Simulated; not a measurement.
# 1T-TiSSe bilayer from above and from the side

1T-TiSSe bilayer; a = 3.438 Å in the plane. This is the relaxed structure, by PBE with D4 dispersion.

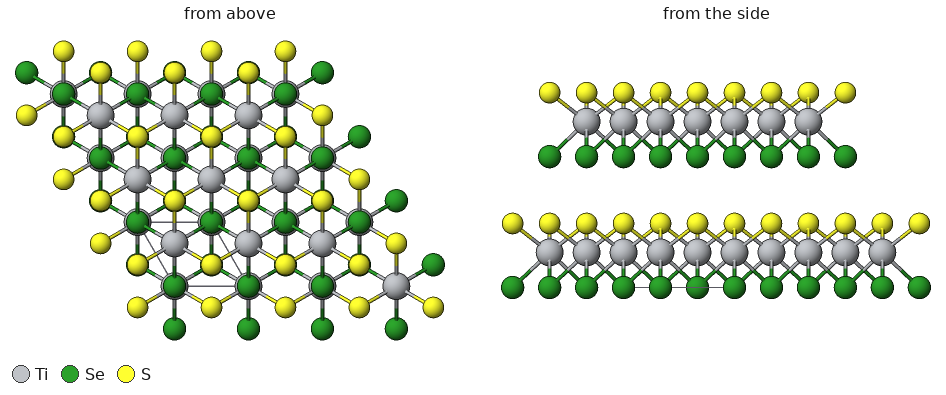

Two layers lie on one another. The gap between them, from the highest nuclei of one to the lowest of the next, measures 3.11 Å, and no bonds cross it. The closest atoms on its two sides are 3.69 Å apart. Each Ti has three S and three Se neighbours, 2.40–2.57 Å away, at the corners of a distorted octahedron. Seen from above, the upper and lower neighbours of Ti show at different places, turned by about 60°, which tells the octahedron from a prism.

Run time: 41 s on 4 threads of Intel Xeon Platinum 8488C (Sapphire Rapids), shared host (cell relaxation, PBE-D4, TiSeS, 6 atoms, k-mesh 12×12×1, cutoff 420 eV).
